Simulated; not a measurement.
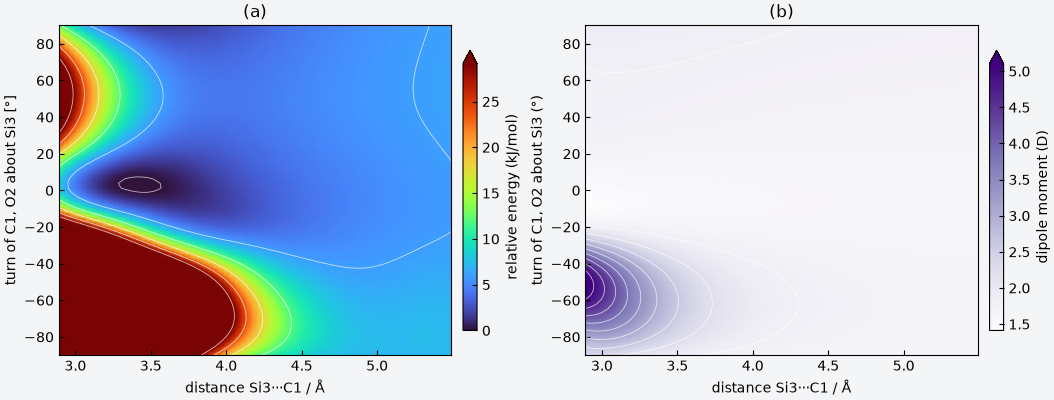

The pair CO···FH₃Si. The turn is about an axis along (−0.83, 0.55, 0.01) in the frame of the relaxed pair, normal to the line between the partners. First axis: distance Si3···C1. Second axis: turn of C1, O2 about Si3. Grid: 9 × 9 points. All energies are given in kJ/mol relative to the lowest grid point. The calculation used RKS wB97M-V/def2-SVPD.

Panel (a) is the energy and panel (b) the computed dipole moment on the same grid.

In the figure: a smooth colour map with a few white contour lines, one colour for all values above the top of the scale. Between grid points the surface is interpolated.

Question: How does the dipole moment vary over the map, and what is it at the lowest grid point?

Answer: Leaving out the highest fifth of the energies, it runs from 1.46 D at distance Si3···C1 = 2.891 Å, turn of C1, O2 about Si3 = 0.0° to 1.95 D at distance Si3···C1 = 2.891 Å, turn of C1, O2 about Si3 = 90.0°. At the lowest grid point, distance Si3···C1 = 3.549 Å, turn of C1, O2 about Si3 = 0.0°, it is 1.54 D.

The run behind this (7 atoms in its input) took 9.9 min (wall time) on one thread of Intel Xeon 6975P-C (Granite Rapids). Command: `dft run input.yaml --threads 1 --pin off --max-ram 2560MiB --backend cpu --events-out ev --progress --plain --runs-dir out`. The host was shared, and the program was a development build.
